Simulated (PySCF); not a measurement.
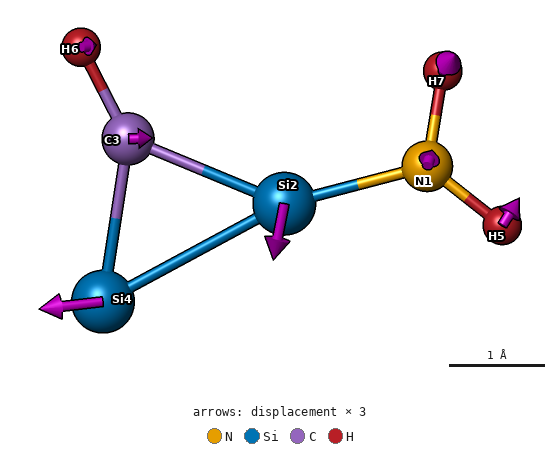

This is a relaxation of CH3NSi2. The starting structure is drawn; purple arrows show the displacements, 3 times their true length. The two geometries are superimposed by the best rigid fit.

Style: ball-and-stick. Shown face on.



These are results of RKS PBE-D4/def2-SVP, density fitting (PySCF 2.14.0), not measurements. 

> What did the optimiser do to the structure, and how much energy did it gain?

The energy falls by 70.1 kJ/mol in 9 geometry steps. Si4 moves most after the best rigid fit: 0.23 Å. Largest moves by element: Si 0.23 Å, H 0.16 Å, N 0.09 Å, C 0.09 Å. Among the contacts that change: N1–Si2 1.580 → 1.713 Å, C3–Si4 1.749 → 1.848 Å, Si2–Si4 2.208 → 2.291 Å, Si2–C3 1.790 → 1.763 Å. Bond angles that change, for instance: N1–Si2–C3 142.9° → 127.1°, N1–Si2–Si4 166.5° → 179.4°, Si2–N1–H7 112.3° → 123.8°.

Timing: the PySCF run behind this (7 atoms in its input) took 61 s on 2 threads of virtual AMD Turin. The host was shared with other jobs, which can slow a run.
